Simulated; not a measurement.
# Si$_{2}$NO$_{2}$: single-point calculation

System: Si$_{2}$NO$_{2}$ (slab, 5 atoms in the cell).
Method: DFT, PBE, dispersion d3bj, plane waves, PAW, PAW set soft_1, spin-polarised.

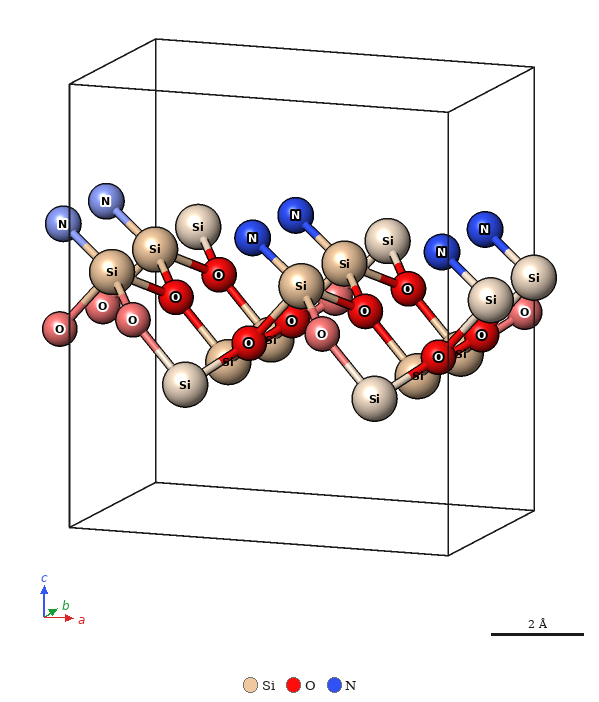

Figure 1. The input geometry (ball-and-stick view of the 2 × 2 repeat of the cell, with the vacuum cut short, seen slightly off an axis; neighbours outside the cell are drawn fainter). An atom can appear more than once, as a periodic image. Near neighbours in the periodic cell (some may lie outside the picture): Si has 1 N at 1.90 Å and 3 O at 1.83 Å; Si has 3 O at 1.83 Å; O has 3 Si at 1.83 Å; N has 1 Si at 1.90 Å.

Input:
```yaml
crystal:
  lattice:
    - [4.434821869, 0.0, 0.0]
    - [0.0, 2.6747403133, 0.0]
    - [0.0, 0.0, 17.6071914814]
  atoms:
    - { symbol: Si, position: [0.1679831653, 0.25, 0.3468577875] }
    - { symbol: Si, position: [0.6679831653, 0.75, 0.2271799] }
    - { symbol: O, position: [0.3920168347, 0.75, 0.3044830721] }
    - { symbol: O, position: [0.8920168347, 0.25, 0.2695546154] }
    - { symbol: "N", position: [0.834649832, 0.5833333333, 0.3925843349], spin: 3.0 }
kpoints:
  mp_grid: { grid: [6, 10, 1] }
hamiltonian:
  xc: pbe
  pseudopotentials: { kind: paw, paw: { folder: soft_1 } }
  dispersion: d3bj
scf:
  occupations: { method: gaussian, width: 0.05 }
  mixing: { algorithm: anderson, beta: 0.9, ndim: 16 }
output:
  forces: true
  eigenvalues: true
magnetization:
  spin_polarized: true
efield:
  axis: 3
  dipole_correction: true
  ramp_width: 0.04
accuracy: low
```

Run on 1 thread of Arm Neoverse V2, 24 GiB of memory available, shared host.

Launched with:
```bash
dft run input.yaml --threads 1 --pin off --max-ram 3072MiB --backend cpu --events-out ev --progress --plain --runs-dir out
```

Log:
```
Engine: dft, aarch64-unknown-linux-gnu
Pseudopotentials: kind: paw
Pseudopotential: Si, paw, valence charge 4, recommended cutoff 420 eV (normal), [file]
Pseudopotential: O, paw, valence charge 6, recommended cutoff 420 eV (normal), [file]
Pseudopotential: N, paw, valence charge 5, recommended cutoff 420 eV (normal), [file]
Functional definition: PBE
  parameter kappa = 0.804
  parameter beta = 0.06672455060314922
  exchange = pbe_x(kappa = kappa, mu = beta*pi^2/3)
  correlation = pbe_c(beta = beta)
Crystal: 5 atoms, lattice volume = 208.856 Å³
Basis set: ecut = 420 eV, 4149 PW (Γ), exchange–correlation on 60×36×240 points (8 copies of the dense FFT grid, shifted against one another)
Bands: 19, of which v1, the nominal top of the filled ones, is band 13 counted from 1 (12 counted from 0)
Symmetry: 1 space group operations
k-points: 32 of 60 (time reversal used)
Non-local potential: Si, projectors of the file, l = 0: 2, l = 1: 2, l = 2: 1
Non-local potential: O, projectors of the file, l = 0: 2, l = 1: 2, l = 2: 1
Non-local potential: N, projectors of the file, l = 0: 2, l = 1: 2, l = 2: 1
PAW form: soft (Blöchl's): semilocal exchange-correlation on the pseudo side does not see the compensation charge
PAW one-centre angular grid: Si, 110 points (default); XC on 64 Gauss nodes
PAW one-centre angular grid: O, 110 points (default); XC on 64 Gauss nodes
PAW one-centre angular grid: N, 110 points (default); XC on 64 Gauss nodes
Initial density: superposition of atomic densities (neutral atoms: chi_scale 0, normalization atom)
Starting moments: Σ|m| = 3 μB on 1 of 5 sites
Initial wavefunctions: pseudopotential atomic-orbital guess
Functional: x = pbe(κ = 0.804, μ = 0.2195149727645171), c = pbe(β = 0.06672455060314922)
SCF iter   1: F=—  HF=-2789.880984 eV  |F-HF|=—  |Δ(HF+E_count)|=         —  Δρ=5.22e-2 (↑3.69e-2 ↓5.22e-2)  dr2=1.18e1  dr2_m=1.40e0  M=1.026 μB ∫|m|=1.585 μB  β_m=0.90  ethr=3.10e-3  p=0.000 e·Å  D=9.95e-7 V/Å  ΔV_dip=-0.00 eV  dr2_dipole=1.10e-1  V_vac-E_F(+/−)=6.35/6.35 eV  ⟨swp⟩=9.8  Hψ=9226  notcnv=0
efield: sawtooth ramp at fractional position 0.7899 (placed from the atoms, in the widest stretch of the axis that holds none; the zero of the levels goes with the place), width 0.0400; the density the first Hamiltonian is built on has a dipole p = 0.000 e·Å; the dipole correction subtracts the counter field D = 9.95e-7 V/Å, which shifts the + side's vacuum level by -0.00 eV against the − side's; the planar-averaged density in the ramp window peaks in size at 1.8e-6 e/Å³
preconditioner: auto → LDOS  [metal: Δε(μ)=0.031 eV  Ē_g=11.904 eV  σ=0.050 eV  W_gap=0.34  n_scr=24 (ndim 16)  ℏωp=11.8 eV  f_vac=0.628  D(μ)=1.25/eV (n_scr^D=4)  β=0.9 kept]
spin=Collinear: LDOS preconditioning applied to the charge; magnetization (m = ρ↑ − ρ↓) channel mixes plain (no charge-response kernel on spin).
SCF iter   2: F=—  HF=-2789.385155 eV  |F-HF|=—  |Δ(HF+E_count)|=   4.96e-1  Δρ=3.01e-2 (↑3.01e-2 ↓2.93e-2)  dr2=5.99e0  dr2_m=9.53e-2  M=0.981 μB ∫|m|=1.402 μB  β_m=0.90  ethr=3.10e-3  p=0.009 e·Å  D=7.84e-3 V/Å  ΔV_dip=-0.14 eV  dr2_dipole=4.31e-1  V_vac-E_F(+/−)=5.46/5.59 eV  ⟨swp⟩=4.6  Hψ=4304  notcnv=0  defer=119  κ⁻¹=1.0e0(r=1)
SCF iter   3: F=—  HF=-2788.166746 eV  |F-HF|=—  |Δ(HF+E_count)|=    1.22e0  Δρ=5.31e-3 (↑4.61e-3 ↓5.31e-3)  dr2=3.36e-1  dr2_m=1.14e-2  M=1.000 μB ∫|m|=1.316 μB  β_m=0.90  ethr=3.10e-3  p=-0.057 e·Å  D=-4.90e-2 V/Å  ΔV_dip=0.86 eV  dr2_dipole=3.01e-2  V_vac-E_F(+/−)=6.01/5.15 eV  ⟨swp⟩=4.0  Hψ=3623  notcnv=0  defer=123  κ⁻¹=1.2e-1(r=2)
SCF iter   4: F=—  HF=-2788.151778 eV  |F-HF|=—  |Δ(HF+E_count)|=   1.50e-2  Δρ=3.93e-3 (↑3.93e-3 ↓2.99e-3)  dr2=1.50e-1  dr2_m=4.12e-3  M=1.000 μB ∫|m|=1.303 μB  β_m=0.90  ethr=1.35e-3  p=-0.075 e·Å  D=-6.53e-2 V/Å  ΔV_dip=1.15 eV  dr2_dipole=1.28e-3  V_vac-E_F(+/−)=5.93/4.78 eV  ⟨swp⟩=3.2  Hψ=2252  notcnv=0  defer=123  κ⁻¹=1.6e-2(r=3)
SCF iter   5: F=—  HF=-2788.125905 eV  |F-HF|=—  |Δ(HF+E_count)|=   2.59e-2  Δρ=1.14e-3 (↑8.54e-4 ↓1.14e-3)  dr2=5.69e-3  dr2_m=5.17e-4  M=1.000 μB ∫|m|=1.300 μB  β_m=1.00  ethr=6.01e-4  p=-0.087 e·Å  D=-7.52e-2 V/Å  ΔV_dip=1.32 eV  dr2_dipole=1.33e-4  V_vac-E_F(+/−)=5.95/4.62 eV  ⟨swp⟩=3.3  Hψ=2495  notcnv=0  defer=132  κ⁻¹=1.8e-3(r=4)
SCF iter   6: F=—  HF=-2788.125439 eV  |F-HF|=—  |Δ(HF+E_count)|=   4.66e-4  Δρ=3.01e-4 (↑3.01e-4 ↓2.86e-4)  dr2=5.05e-4  dr2_m=6.29e-5  M=1.000 μB ∫|m|=1.300 μB  β_m=0.90  ethr=2.27e-5  p=-0.086 e·Å  D=-7.47e-2 V/Å  ΔV_dip=1.32 eV  dr2_dipole=1.05e-5  V_vac-E_F(+/−)=5.93/4.61 eV  ⟨swp⟩=2.3  Hψ=2099  notcnv=0  defer=132  κ⁻¹=1.3e-4(r=5)
SCF iter   7: F=—  HF=-2788.125457 eV  |F-HF|=—  |Δ(HF+E_count)|=   1.81e-5  Δρ=1.79e-4 (↑1.38e-4 ↓1.79e-4)  dr2=1.35e-4  dr2_m=1.20e-5  M=1.000 μB ∫|m|=1.300 μB  β_m=1.00  ethr=2.02e-6  p=-0.087 e·Å  D=-7.56e-2 V/Å  ΔV_dip=1.33 eV  dr2_dipole=2.78e-7  V_vac-E_F(+/−)=5.93/4.60 eV  ⟨swp⟩=2.8  Hψ=2339  notcnv=0  defer=132  κ⁻¹=3.9e-5(r=6)
SCF iter   8: F=—  HF=-2788.125453 eV  |F-HF|=—  |Δ(HF+E_count)|=   4.63e-6  Δρ=4.99e-5 (↑3.73e-5 ↓4.99e-5)  dr2=7.07e-6  dr2_m=1.96e-6  M=1.000 μB ∫|m|=1.300 μB  β_m=3.60  ethr=5.41e-7  p=-0.087 e·Å  D=-7.56e-2 V/Å  ΔV_dip=1.33 eV  dr2_dipole=1.61e-8  V_vac-E_F(+/−)=5.93/4.60 eV  ⟨swp⟩=2.2  Hψ=1841  notcnv=0  defer=132
Mixer restart at iter 8: flushing history
spin-set hold released at iteration 8 (settled: charge residual and site-moment steps within their bounds): the magnetisation degrees of freedom join the quasi-Newton model from the next iteration; the mixer history was flushed
SCF iter   9: F=—  HF=-2788.125447 eV  |F-HF|=—  |Δ(HF+E_count)|=   5.33e-6  Δρ=6.14e-5 (↑6.14e-5 ↓4.26e-5)  dr2=8.77e-6  dr2_m=2.96e-6  M=1.000 μB ∫|m|=1.301 μB  β_m=3.60  ethr=2.83e-8  p=-0.087 e·Å  D=-7.55e-2 V/Å  ΔV_dip=1.33 eV  dr2_dipole=2.06e-7  V_vac-E_F(+/−)=5.93/4.60 eV  ⟨swp⟩=3.7  Hψ=2576  notcnv=0  defer=132  κ⁻¹=1.0e0(r=1)
SCF iter  10: F=—  HF=-2788.125454 eV  |F-HF|=—  |Δ(HF+E_count)|=   7.04e-6  Δρ=8.97e-6 (↑8.97e-6 ↓5.82e-6)  dr2=1.32e-7  dr2_m=6.96e-8  M=1.000 μB ∫|m|=1.301 μB  β_m=3.60  ethr=2.83e-8  p=-0.087 e·Å  D=-7.55e-2 V/Å  ΔV_dip=1.33 eV  dr2_dipole=2.10e-9  V_vac-E_F(+/−)=5.93/4.60 eV  ⟨swp⟩=2.0  Hψ=1811  notcnv=0  defer=132  κ⁻¹=1.9e-1(r=2)
SCF iter  11: F=—  HF=-2788.125454 eV  |F-HF|=—  |Δ(HF+E_count)|=   3.33e-7  Δρ=9.00e-6 (↑9.00e-6 ↓7.24e-6)  dr2=4.74e-8  dr2_m=1.12e-7  M=1.000 μB ∫|m|=1.301 μB  β_m=3.60  ethr=4.00e-10  p=-0.087 e·Å  D=-7.55e-2 V/Å  ΔV_dip=1.33 eV  dr2_dipole=3.25e-12  V_vac-E_F(+/−)=5.93/4.60 eV  ⟨swp⟩=16.5  Hψ=8773  notcnv=0  κ⁻¹=3.4e-2(r=3)
iter 12 did not close the SCF: its close was put off for a magnetic moment that had not settled (scf_convergence_deferred on its scf_iter line)
SCF iter  12: F=-2788.125455 eV  HF=-2788.125454 eV  |F-HF|=6.54e-7  |Δ(HF+E_count)|=   2.62e-7  Δρ=4.49e-6 (↑4.49e-6 ↓4.09e-6)  dr2=4.28e-9  dr2_m=3.42e-8  M=1.000 μB ∫|m|=1.301 μB  β_m=3.60  ethr=1.90e-10  p=-0.087 e·Å  D=-7.55e-2 V/Å  ΔV_dip=1.33 eV  dr2_dipole=6.67e-11  V_vac-E_F(+/−)=5.93/4.60 eV  ⟨swp⟩=9.0  Hψ=6193  notcnv=0  κ⁻¹=8.4e-3(r=4)
iter 13 met the thresholds in force, and the SCF goes on: an eigenvalue changes by 5.83 meV, over its tolerance of 0.50 meV (output.eigenvalues, Limitations)
SCF iter  13: F=-2788.125455 eV  HF=-2788.125455 eV  |F-HF|=1.46e-7  |Δ(HF+E_count)|=   5.14e-7  Δρ=1.24e-6 (↑1.24e-6 ↓1.08e-6)  dr2=6.76e-10  dr2_m=2.31e-9  M=1.000 μB ∫|m|=1.301 μB  β_m=3.60  ethr=1.71e-11  p=-0.087 e·Å  D=-7.54e-2 V/Å  ΔV_dip=1.33 eV  dr2_dipole=2.59e-13  V_vac-E_F(+/−)=5.93/4.60 eV  ⟨swp⟩=5.5  Hψ=5231  notcnv=0  κ⁻¹=1.2e-3(r=5)
SCF iter  14: F=-2788.125455 eV  HF=-2788.125455 eV  |F-HF|=4.70e-8  |Δ(HF+E_count)|=   9.95e-8  Δρ=5.53e-7 (↑4.90e-7 ↓5.53e-7)  dr2=7.25e-11  dr2_m=5.04e-10  M=1.000 μB ∫|m|=1.301 μB  ethr=2.70e-12  p=-0.087 e·Å  D=-7.54e-2 V/Å  ΔV_dip=1.33 eV  dr2_dipole=5.59e-13  V_vac-E_F(+/−)=5.93/4.60 eV  ⟨swp⟩=4.4  Hψ=4603  notcnv=0
SCF 1 converged in 14 iterations: F = -2788.125455 eV  dr2 = 7.25e-11
  greatest PAW one-centre occupation: 0.866 electrons in one spin orbital (limit 2), on the O atom at site 3 (counted from 0), in its partial waves of l = 0
```

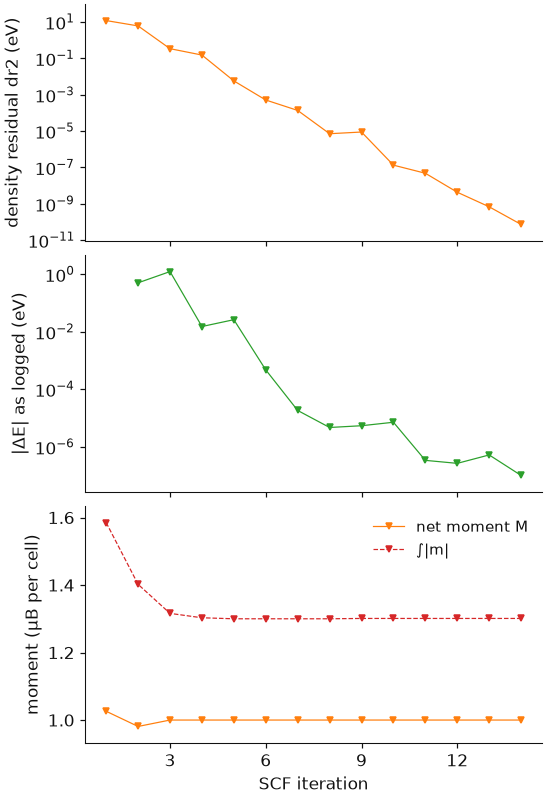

Figure 2. Convergence of the self-consistent field: density residual dr2, size of the energy change and magnetic moment against the SCF iteration. The residual falls almost steadily, with no more than small rises. The net moment stays at 1.0 μB per cell.

```
this state was not tested for a lower state beside it, because the mixer in use, unlike msr1, does not test its closes by its own steps (another_mixer; see scf.mixing.algorithm and scf.lower_state_search)
SCF converged after 14 iterations
an eigenvalue changed by more than its tolerance at an iteration that met the thresholds in force, so the SCF went on 1 time: the last check found none over its tolerance
Magnetization: 1.0002 μB (13.0001 up, 11.9999 down)
Absolute magnetization: 1.3023 μB (∫|ρ↑−ρ↓|, with the PAW one-centre terms)
Spin contamination: 0.0746 ħ² per cell (⟨S²⟩ above its minimum at these occupations)
Per-site moments (μB) at R_I (Å): [(-0.029129863062875367, 0.7530090258478516), (0.001340120810365059, 0.7530090258478513), (-0.006298202297935671, 0.7530090258478516), (0.0461120218955397, 0.7530090258478513), (0.7992282353697395, 0.7857470892420803)]
Free energy (F): -2788.125455 eV
Harris-Foulkes:  -2788.125455 eV  (|F-HF|=4.70e-8)
Internal energy: -2788.125416 eV  (E = F + TS)
E sigma→0 (E₀):  -2788.125436 eV
Entropy (-TS):   -0.000039 eV (-0.008 meV/atom)
Fermi energy:    -1.532823 eV
Dipole field:    D = -0.075449 V/Å  (p = -0.087084 e·Å, saw-weighted, corrected)
Work function:   Φ+ = 5.9304 eV   Φ− = 4.6019 eV
Levels:          The Fermi level and band energies are counted from a zero that moves with the ramp; work functions are not
--- Per-component energies (eV) ---
  E_band       = -262.727496
  E_kinetic    = 542.982622
  E_local      = -9679.086765  (includes V_loc(G=0)·N_el)
  E_nonlocal   = 183.979550
  E_hartree    = 4573.837970
  E_xc         = -312.652445
  E_vxc        = -349.676405  (∫ρ·V_xc dr)
  E_paw        = -1474.760812  (= ΣΔE_a)
  E_vpaw       = -108.553436  (= ΣTr[D̂ρ^β])
  E_aug_tail   = 0.002400  (compensation charges beyond the density's cutoff)
  E_efield     = 0.003285  (sawtooth field / dipole correction)
  E_vefield    = -0.051555  (∫n·V_field dr)
  E_ewald      = 3378.230931
  E_disp       = -0.662153  (pairwise vdW)
  E_smearing   = -0.000039  (= −TS)
  E_closure    = 0.000000  (closes the sum)
  Σ components = -2788.125455   (vs F -2788.125455, Δ=0.00e0)
--- Forces (eV/Å), atoms counted from 1 ---
  atom   1  Si    -3.31763742     0.20924693     0.09546082
  atom   2  Si     0.71326389    -0.00264893     0.26590219
  atom   3  O     -1.43696867     0.24367733     1.19707611
  atom   4  O     -0.00634701    -0.49377936    -1.57369287
  atom   5  N      4.04767315     0.04350630     0.01526479
  max |Σ_I F_I| component: 1.61e-5 eV/Å
--- Band table (eV; the first three rows and the last of 64) ---
  k-point 0 ↑: bands = ["-24.5945", "-22.7397", "-16.5866", "-13.3088", "-9.9171", "-8.8785", "-7.8446", "-6.8495", "-6.5958", "-5.3231", "-4.7684", "-3.4297", "-1.6838", "-1.4350", "1.3705", "2.2909", "3.2302", "3.8556", "4.3870"]
  k-point 1 ↑: bands = ["-24.4896", "-22.6930", "-16.4768", "-13.2024", "-9.8747", "-8.7991", "-8.3368", "-7.3171", "-6.6225", "-5.2662", "-4.6220", "-3.3786", "-2.2077", "-1.1936", "1.5066", "2.5615", "3.4662", "4.0657", "4.5848"]
  k-point 2 ↑: bands = ["-24.1906", "-22.5794", "-16.1692", "-12.9092", "-9.8020", "-9.4892", "-8.7379", "-8.1967", "-6.5345", "-5.1991", "-4.2405", "-3.5991", "-2.9219", "-0.8067", "1.6539", "3.1737", "3.8031", "4.5173", "4.6508"]
  k-point 31 ↓: bands = ["-22.9360", "-22.4867", "-14.0869", "-12.8460", "-12.0739", "-9.6280", "-9.4054", "-7.0137", "-6.5608", "-4.9005", "-4.1132", "-2.1028", "-1.3696", "-0.8381", "-0.0094", "2.6907", "3.5735", "4.9780", "5.5856"]
```

Key numbers:

| quantity | value |
| --- | --- |
| outcome | converged |
| electrons treated | 25 |
| free energy | −2788.1255 eV |
| Fermi energy | −1.533 eV |
| gap on the k-point mesh | 0.18 eV |
| net moment of the cell | 1.00 μB |
| integrated absolute moment | 1.30 μB |
| largest force (length of the vector) | 4.048 eV/Å |
| wall time | 47 s |
| peak memory | 0.47 GiB |

Remarks:

Settings chosen away from the usual ones: accuracy set to low; scf.mixing.algorithm set to anderson; scf.mixing.beta set to 0.9; scf.mixing.ndim set to 16; basis.ecutwfc removed. These settings are looser than, or depart from, a standard set-up, so the numbers are not reference values for this system. Warnings of the run: the state was not tested for a lower one. The input asks for low accuracy. So coarse a mesh can miss the band edges, so the true gap of this method can be much smaller, or zero.
